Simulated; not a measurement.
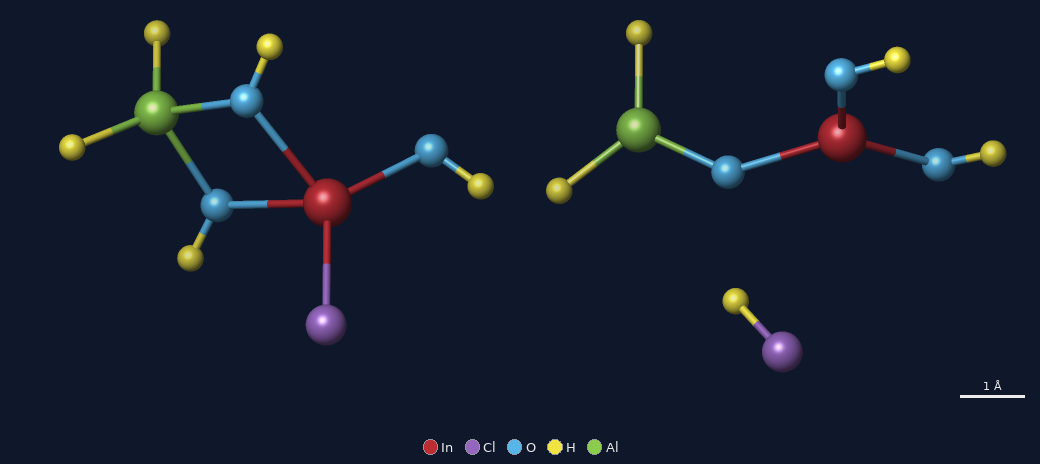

Two geometries of InAlH5O3Cl, drawn at one scale. One is the start of a relaxation, the other its converged end. A ball-and-stick model, seen at a tilt.

Method: RKS PBE0-D4/def2-SVP. Settings: no spin polarisation; force threshold 0.03 eV/Å; at most 50 steps.

Q: Which one is relaxed?

A: The left one is the relaxed one. The run was meant to prepare an end point of a later path (reaction) calculation, from a guessed geometry; whether the relaxed structure still is that end point isn't judged here. After 37 accepted moves (41 points after the start) the energy has fallen by 3.312 eV. The largest force component goes from 1.1 to 0.011 eV/Å. The line search rejected the trial steps at points 12, 17, 20, 37 of the run, counted from 0. An H atom moves most after the best rigid fit: 2.02 Å. By element the largest moves are H 2.02 Å, O 1.62 Å, Cl 1.18 Å, Al 1.07 Å, In 1.03 Å. Near-neighbour distances that change, for instance: Al–O 4.517 → 1.866 Å, Cl–H 1.336 → 3.688 Å, Cl–In 3.633 → 2.339 Å, H–O 2.202 → 0.963 Å. New bonds form, among them: Al–O (4.52 → 1.87 Å), Cl–In (3.63 → 2.34 Å), H–O (2.20 → 0.96 Å). Bonds break, among them: Cl–H (1.34 → 3.69 Å). Among the angles between lasting bonds that change: O–In–O 114.5° → 72.3°, In–O–Al 140.8° → 101.2°, O–In–O 129.7° → 106.8°.

Limits of the set-up: the start holds two separate molecules, 2.2 Å apart at their closest, whose relative position is a soft coordinate.

The PBE0-D4/def2-SVP relaxation behind this (11 atoms in its input) took 2.1 min on 4 threads of Arm Neoverse V1, with a peak memory of 0.37 GiB. Command: `dft run input.yaml --threads 4 --pin off --max-ram 5120MiB --backend cpu --events-out ev --progress --plain --runs-dir out`. The host was shared, so the time is rough. The program was a development build.
